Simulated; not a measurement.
## Electronic structure of GeH₃N (SMILES [NH]=[GeH2]) in real space

```xyz
5

Ge   -0.0040    0.0817   -0.0849
N    -0.4564   -0.8839   -1.4285
H     1.1876    1.0484    0.0656
H     0.2013   -0.7502   -2.2046
H    -0.8867   -0.0036    1.1595
```

Geometry: PBE0-D3(BJ)/pcseg-1.

The calculation used isolated molecule in a Gaussian basis; Kohn-Sham density functional theory, functional PBE0.

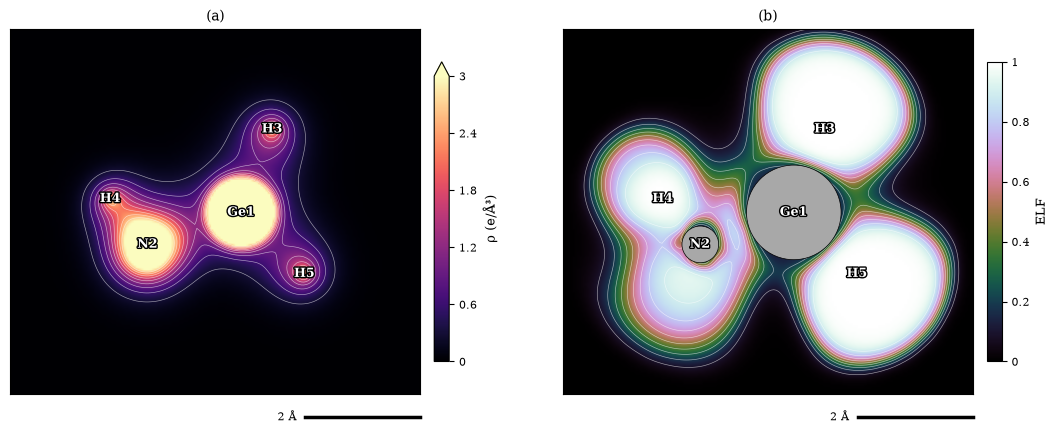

Figure 1. (a) electron density; (b) electron localisation function on the molecular plane. Grey discs cover the atomic cores in the ELF map.

> What does the map show?

The section cuts through Ge, N and H sites. Ge–N (1.72 Å): ρ at the midpoint is about 1.2 e/Å³; the ELF peaks at about 0.80 in the valence shell of N, 0.6 Å from its nucleus, and is about 0.40 at the midpoint. N–H (1.03 Å): ρ is about 2.8 e/Å³ halfway; the ELF climbs to about 1 towards the hydrogen, as it does in any bond to H: an ordinary covalent bond to hydrogen. Ge–H (1.53 Å): the density is about 1.1 e/Å³ at the midpoint; the ELF climbs to about 1 towards the hydrogen. The ELF also peaks beside N2, away from the bonds: lone-pair regions.

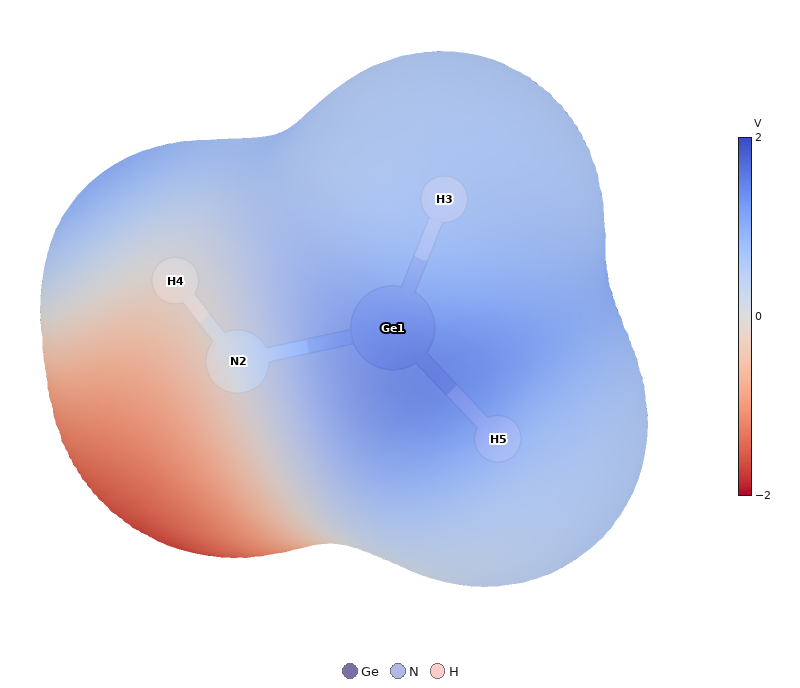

Figure 2. The molecular electrostatic potential painted on the density surface at 0.001 e/bohr³, seen at a tilt; red is negative and blue positive.

> Describe the electrostatic potential map.

The most negative region (about −1.8 V, or −42 kcal/mol for a unit charge) lies over N2, the most positive (about +1.5 V, or +35 kcal/mol for a unit charge) over Ge1. N2 is a likely acceptor of a hydrogen bond.

> What dipole moment does the calculation give?

Its dipole moment is 2.84 D.

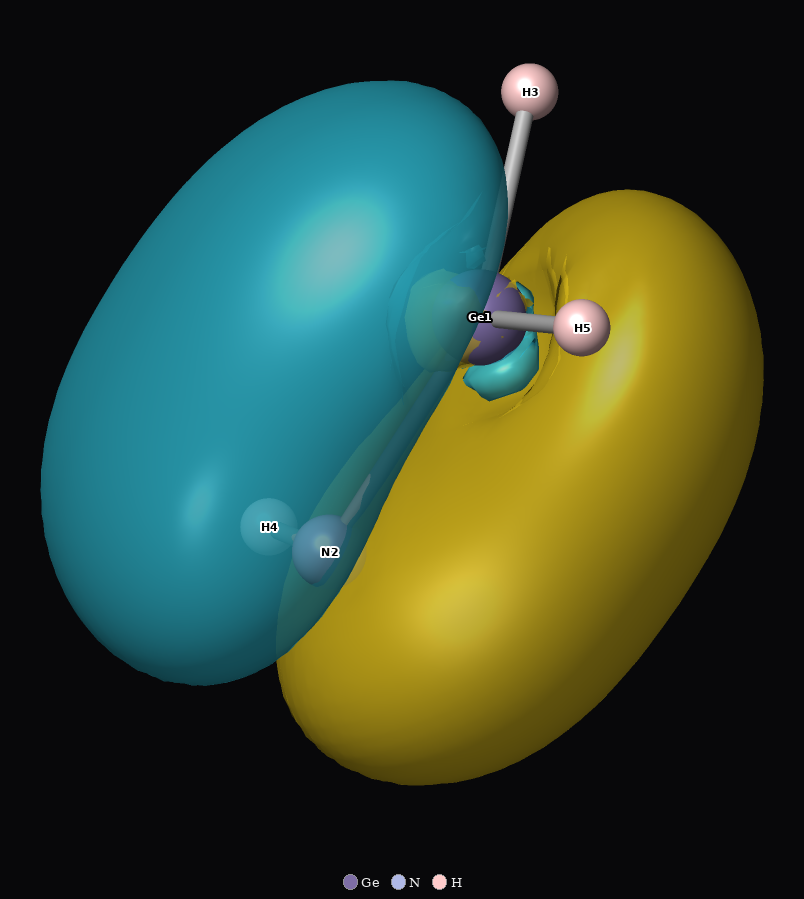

Figure 3. One frontier orbital at ±0.08 Å⁻³ᐟ² (yellow and cyan are the two phases), seen at an oblique angle.

> Which orbital is it: HOMO or LUMO?

The HOMO, at −7.51 eV. It lies mainly on N2 (about 60 %) and Ge1 (about 35 %); it changes sign across the molecular plane (π type); π-bonding across Ge1–N2.

Timing: the run behind this (5 atoms in its input) took 5.4 s of wall time on one thread of Intel Xeon at 2.5 GHz (Skylake/Cascade Lake). Command: `dft run input.yaml --threads 1 --pin off --max-ram 2610MiB --events-out events.jsonl --progress --plain --runs-dir runs`. The host was shared with other jobs. The program was a development build.
